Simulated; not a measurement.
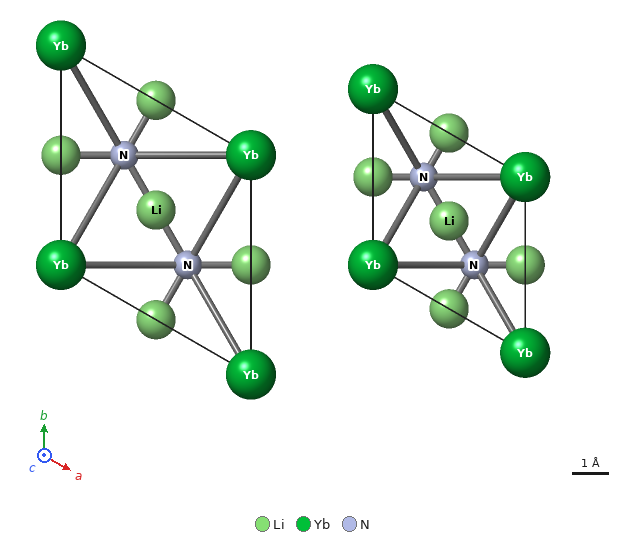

Two geometries of crystalline Li₃YbN₂ (a generated structure, set up in P6/mmm) (coarse preliminary run), drawn at one scale. One is the start of a relaxation, the other its converged end. A ball-and-stick model of the cell of the calculation, seen along the c axis.

The calculation used an electronic-structure code, DFT PBE, scalar-relativistic, plane waves, PAW. Set-up: plane-wave cutoff 420 eV; k-point mesh 6 × 6 × 6; occupations gaussian; smearing width 0.1 eV; collinear spin; cell and atoms relaxed; force threshold 0.04 eV/Å; at most 70 steps.

Which one is relaxed?

Answer. The left one is the relaxed one. No atom moves by more than 0.005 Å relative to the cell. The drawn cell changes as follows: a = b 4.947 → 6.175 Å (+24.8 %), c 3.661 → 3.168 Å (−13.5 %); the volume changes by +34.8 %. Among the contacts that change: Li–Li 2.473 → 3.087 Å, N–Yb 3.392 → 3.901 Å, Yb–Yb 3.661 → 3.168 Å, Li–Yb 3.077 → 3.470 Å. The space group stays P6/mmm (No. 191). The energy falls by 5.166 eV per cell of the calculation in 9 accepted moves (11 points after the start). All forces vanish by symmetry, so only the cell relaxes. The pressure goes from 36.84 to 0.01 GPa. The SCF was repeated twice at an unchanged geometry on a basis and grid sized afresh for the cell, which shifted the energy by 0.323 eV per cell of the calculation at most. The program noted that the starting moments weren't kept. The run may lie on a higher electronic state than the lowest, so the end point isn't shown to be the ground-state structure.

Limits of the set-up: 4f states are treated without a Hubbard U.

The PBE cell relaxation behind this (6 atoms in its input) needed 4.2 min (wall time) on one thread of Arm Neoverse V2, with a peak memory of 0.47 GiB. Command: `dft run input.yaml --threads 1 --pin off --max-ram 2048MiB --backend cpu --events-out ev --progress --plain --runs-dir out`. The host was shared, so the time is rough. The program was a development build.
